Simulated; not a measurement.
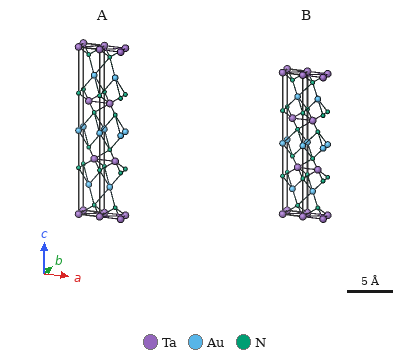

Two geometries of a crystal of TaAuN₂ (a generated structure, set up in R-3m) (coarse preliminary run), drawn at one scale. One is the start of a relaxation, the other its converged end. The picture is a ball-and-stick view of the conventional cell (3 times the calculation's cell), repeated 2 × 1 × 1 with one cell outlined, seen slightly off an axis. Lengths and directions refer to the drawn axes.

Level of theory: DFT PBEsol, scalar-relativistic, plane waves, PAW. (plane-wave cutoff 420 eV; k-point mesh 9 × 9 × 9; occupations gaussian; smearing width 0.1 eV; no spin polarisation; cell and atoms relaxed; force threshold 0.05 eV/Å; at most 80 steps)

### Which geometry has the lower energy?

Structure A is the relaxed one. The energy falls by 425 meV per atom in 7 accepted moves (9 points after the start). The largest force component goes from 0.31 to 0.0029 eV/Å. The pressure goes from 64.56 to −0.07 GPa. At 2 points the geometry stayed and the basis and grid were re-selected for the new cell (energy shift of 24.1 meV per atom at most each time). The largest moves relative to the cell, 0.16 Å, are those of N atoms. Ta and Au stay in place. The drawn cell changes as follows: a = b 2.968 → 3.081 Å (+3.8 %), c 16.047 → 18.960 Å (+18.1 %); the volume changes by +27.3 %. Some distances before and after: Au–N 2.371 → 2.746 Å, Ta–Ta 2.968 → 3.081 Å, N–Ta 2.002 → 2.075 Å. The space group stays R-3m (No. 166).

Cost: the PBEsol cell relaxation behind this (4 atoms in its input) took 26 s on one thread (processor not recorded). The program was a development build.
